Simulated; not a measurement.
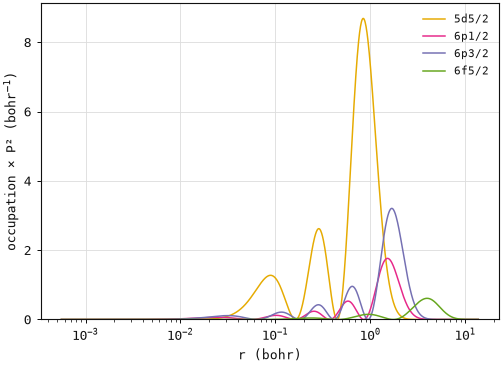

System: Th³⁺ (Z = 90, 87 electrons), configuration [Xe] 4f14 5d10 5f1 6p6 6f2 (5f5/2: 1, 6f5/2: 2). All numbers are computed, not measured: Dirac Kohn-Sham, PBE, spin-unpolarised, spherical densities, finite nucleus (the in-house radial solver).

The plot shows the radial probability densities P² (large components) of 6p3/2, 6f5/2, 6p1/2 and 5d5/2, each times its occupation.

### Describe it and give its main numbers.

5d5/2: outer maximum at 0.845 bohr, ⟨r⟩ = 0.939 bohr, 2 nodes, eigenvalue −121.1 eV; 6p1/2: outer maximum at 1.52 bohr, ⟨r⟩ = 1.65 bohr, 4 nodes, eigenvalue −60.4 eV; 6p3/2: outer maximum at 1.69 bohr, ⟨r⟩ = 1.83 bohr, 4 nodes, eigenvalue −51.6 eV; 6f5/2: outer maximum at 3.98 bohr, ⟨r⟩ = 4.30 bohr, 2 nodes, eigenvalue −12.6 eV.

The run behind this needed 0.19 s on one thread of AMD EPYC 7R43. The host was shared with other jobs, which can slow a run.
